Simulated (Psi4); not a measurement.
# AgF (SMILES [F][Ag]): MN15/def2-SVPD (core potential, sweep point 2)

What is the vertical electron affinity of AgF at MN15/def2-SVPD (core potential, sweep point 2)? 

Program for the calculation: Psi4 1.11.

## (1) The system as given

The species is AgF (2 atoms), meant as a singlet with charge 0. SMILES: `[F][Ag]`. The coordinates come from a PBE0-D4/def2-TZVP relaxation.

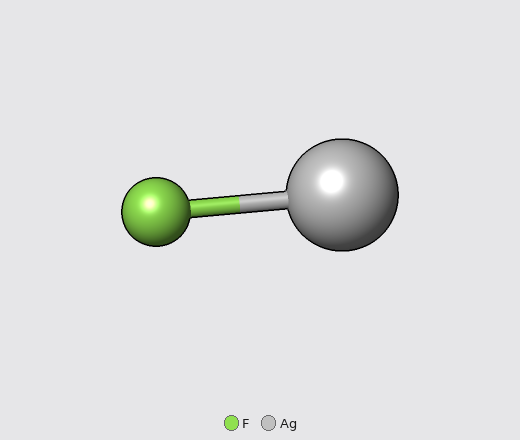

The structure, seen from a chosen angle (fluorine green, silver light grey).

## (2) The energy at MN15/def2-SVPD (core potential, sweep point 2)

Contents of calc.in:

```
memory 1.6 GB

molecule geom {
  F      1.62516447    -0.63173544     0.80426744
  Ag    -1.56941755     0.51797393    -0.79651956
  units au
  symmetry c1
}

set globals {
  basis def2-SVPD
  puream true
  scf_type pk
  dft_radial_points 99
  dft_spherical_points 590
}

energy('mn15')
```

Started as:

```console
$ psi4 calc.in calc.out -n 1
```

calc.out, cut to the lines that bear on the results:

```text
[...]
    !!!  WARNING: ECP capability is in beta. Please check occupations closely.  !!!
[...]
  Running in c1 symmetry.
[...]
  Nuclear repulsion =   45.555955623270691
[...]
  Multiplicity = 1
[...]
  Nalpha       = 14
  Nbeta        = 14
[...]
    Number of basis functions: 57
[...]
   @RKS iter   1:  -246.15863629978821   -4.10147e-01   1.14063e-02 DIIS/ADIIS
[...]
   @RKS iter  10:  -246.32977373610458   -2.23579e-08   8.09337e-07 DIIS
[...]
    Orbital Energies [Eh]
    ---------------------
    Doubly Occupied:
       1A    -24.164617     2A     -3.680531     3A     -2.327169
       4A     -2.327169     5A     -2.324509     6A     -1.041248
       7A     -0.446350     8A     -0.425017     9A     -0.425017
      10A     -0.408407    11A     -0.408407    12A     -0.336251
      13A     -0.336251    14A     -0.330361
[...]
  @RKS Final Energy:  -246.32977373610458
   => Energetics <=
    Nuclear Repulsion Energy =             45.5559556232706910
    One-Electron Energy =                -491.6706142759429099
    Two-Electron Energy =                 213.7232357480203575
    DFT Exchange-Correlation Energy =     -13.9383508314527234
    Empirical Dispersion Energy =           0.0000000000000000
    VV10 Nonlocal Energy =                  0.0000000000000000
    Total Energy =                       -246.3297737361045847
[...]
 Multipole Moments:
 ------------------------------------------------------------------------------------
     Multipole            Electronic (a.u.)      Nuclear  (a.u.)        Total (a.u.)
 ------------------------------------------------------------------------------------
 L = 1.  Multiply by 2.5417464519 to convert [e a0] to [Debye]
 Dipole X            :          0.0000001           -0.0000000            0.0000001
 Dipole Y            :          0.0000000            0.0000000            0.0000000
 Dipole Z            :        -20.3018459           17.9231738           -2.3786721
 Magnitude           :                                                    2.3786721
[...]
```

Wall time 6 s (1 thread of Intel Xeon Platinum 8488C (Sapphire Rapids), shared host); peak memory 0.65 GiB.

## (3) The doublet anion

Contents of calc.dat:

```
memory 1.6 GB

molecule molecule1 {
  -1 2
  F      1.62516447    -0.63173544     0.80426744
  Ag    -1.56941755     0.51797393    -0.79651956
  units au
  symmetry c1
}

set basis def2-SVPD
set reference uks
set puream true
set scf_type pk
set dft_radial_points 99
set dft_spherical_points 590
set maxiter 150

e_tot = energy("mn15")
print_variables()
```

Started as:

```console
$ psi4 -i calc.dat -o calc.out -n 1
```

calc.out, cut to the lines that bear on the results:

```text
[...]
    !!!  WARNING: ECP capability is in beta. Please check occupations closely.  !!!
[...]
  Running in c1 symmetry.
[...]
  Nuclear repulsion =   45.555955623270691
[...]
  Multiplicity = 2
[...]
  Nalpha       = 15
  Nbeta        = 14
[...]
    Number of basis functions: 57
[...]
   @UKS iter   1:  -246.20465326363527   -4.56164e-01   1.14459e-02 ADIIS/DIIS
[...]
   @UKS iter  11:  -246.38354642286072   -9.34929e-09   2.24976e-07 DIIS
[...]
   @S^2 Observed:                7.531343137E-01
[...]
    Orbital Energies [Eh]
    ---------------------
    Alpha Occupied:
       1A    -23.966830     2A     -3.432463     3A     -2.076416
       4A     -2.076416     5A     -2.076015     6A     -0.848566
       7A     -0.234301     8A     -0.196234     9A     -0.196234
      10A     -0.157583    11A     -0.157583    12A     -0.124064
      13A     -0.124064    14A     -0.109556    15A      0.001980
    Alpha Virtual:
      16A      0.171402    17A      0.171402    18A      0.212638
      19A      0.267878    20A      0.356225    21A      0.356225
      22A      0.384305    23A      0.425315    24A      0.425315
      25A      0.438545    26A      0.574494    27A      0.667360
[...]
  @UKS Final Energy:  -246.38354642286072
   => Energetics <=
    Nuclear Repulsion Energy =             45.5559556232706910
    One-Electron Energy =                -498.1785576160674509
    Two-Electron Energy =                 220.2827844714844332
    DFT Exchange-Correlation Energy =     -14.0437289015483717
    Empirical Dispersion Energy =           0.0000000000000000
    VV10 Nonlocal Energy =                  0.0000000000000000
    Total Energy =                       -246.3835464228607179
[...]
 Multipole Moments:
 ------------------------------------------------------------------------------------
     Multipole            Electronic (a.u.)      Nuclear  (a.u.)        Total (a.u.)
 ------------------------------------------------------------------------------------
 L = 1.  Multiply by 2.5417464519 to convert [e a0] to [Debye]
 Dipole X            :          0.0000003           -0.0000000            0.0000003
 Dipole Y            :          0.0000000            0.0000000            0.0000000
 Dipole Z            :        -18.6441138           17.9231738           -0.7209400
 Magnitude           :                                                    0.7209400
[...]
```

Run time: 8.1 s. Hardware: 1 thread of Intel Xeon Platinum 8488C (Sapphire Rapids), shared host; peak memory 0.66 GiB.

## (4) Summary of results

At MN15/def2-SVPD (core potential, sweep point 2):

| quantity | value |
| --- | --- |
| singlet AgF: total energy | -246.32977 Eh |
| singlet AgF: dipole moment | 6.05 D |
| singlet AgF: HOMO energy | -8.99 eV |
| singlet AgF: LUMO energy | -2.59 eV |
| singlet AgF: HOMO–LUMO gap | 6.40 eV |
| doublet anion: total energy | -246.38355 Eh |
| doublet anion: HOMO energy (highest over α and β) | 0.05 eV |
| doublet anion: LUMO energy (lowest over α and β) | 3.66 eV |
| doublet anion: ⟨S²⟩ | 0.753 |
| vertical electron affinity (to the doublet anion) | 1.463 eV |

What this shows: At fixed nuclei the extra electron is bound by 1.46 eV (34 kcal/mol). The HOMO (doublet anion) lies at positive energy, 0.05 eV; only total energies tell whether the electron is bound.
